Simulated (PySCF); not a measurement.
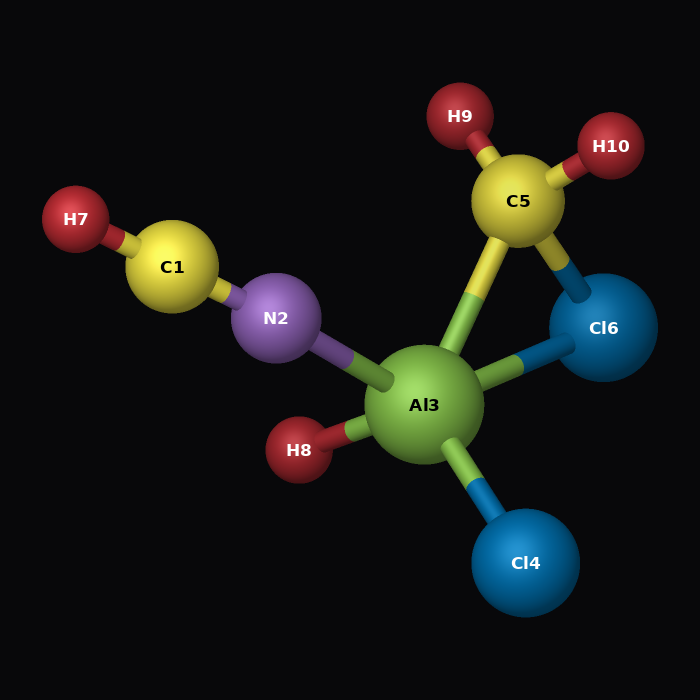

The geometry was computed by an optimisation with GFN2-xTB. No frequency run is at hand to confirm it as a minimum. Properties computed with B3LYP/pcJ-1 indirect spin-spin coupling, non-relativistic, gas phase (PySCF 2.14.0). Isotopes: 27Al, 13C, 1H, 15N.

Give the spin–spin coupling constants of these pairs, with the number of bonds between them: C1/N2, N2/Al3, N2/C5, N2/H7, N2/H8.

| pair | bonds apart | J (Hz) |
| --- | --- | --- |
| C1, N2 | 1 | −38.7 |
| N2, Al3 | 1 | 13.2 |
| N2, C5 | 2 | −10.5 |
| N2, H7 | 2 | −11.3 |
| N2, H8 | 2 | −12.1 |

The geometry is semi-empirical. Around Al such bond lengths and angles can be off by a tenth of an ångström or more and by several degrees, and values that hang on the shape move with them.

Timing: the B3LYP/pcJ-1 indirect spin-spin coupling run behind this (10 atoms in its input) took 55 s (wall time) on one thread of Intel Xeon at 2.7 GHz, with a peak memory of 0.88 GiB. The host was shared, so the time is rough.
